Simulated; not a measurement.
# The atoms of 40SiO₂–31B₂O₃–14Al₂O₃–14K₂O (mol %) glass

A 40SiO₂–31B₂O₃–14Al₂O₃–14K₂O (mol %) glass at 2.32 g/cm³. 137 atoms were melted at 3000 K with Guillot and Sator's pair potential (2007) with the boron terms of Wang and co-workers (2018) and cooled to 300 K at 100 K/ps, and the energy was minimised. The frame is the periodic cell; solids at its faces reach over the edge.

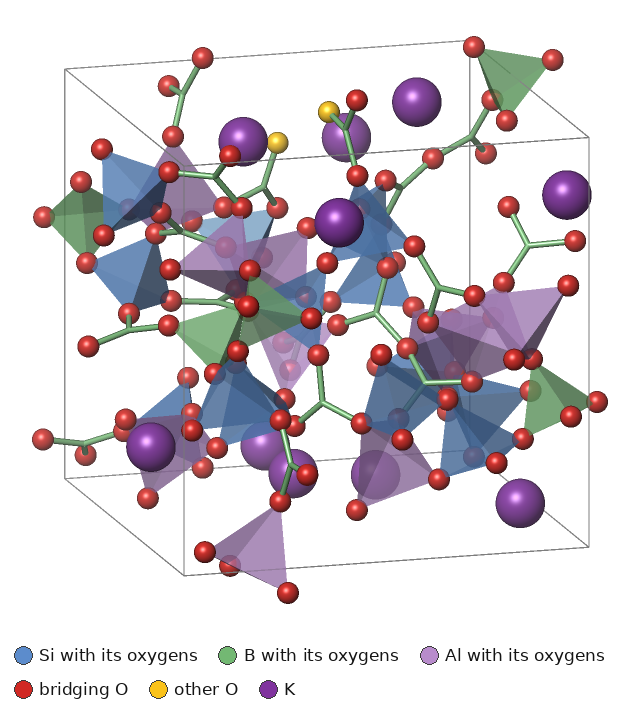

Each solid has a Si or B or Al atom inside and that atom's oxygens at its corners; atoms with fewer than four oxygens are drawn with sticks. 79 of the 81 oxygens (red) bridge: they belong to two or more such atoms. The other 2 (yellow) don't. Neighbouring groups share one corner each, never an edge.

Values given without a source come from calculations.

Measured cost: 44 s on 4 threads of Arm Neoverse V2, shared host (SCF and DOS, PBE, K10Al10Si14B22O81, 137 atoms, k-mesh 1×1×1, cutoff 420 eV).
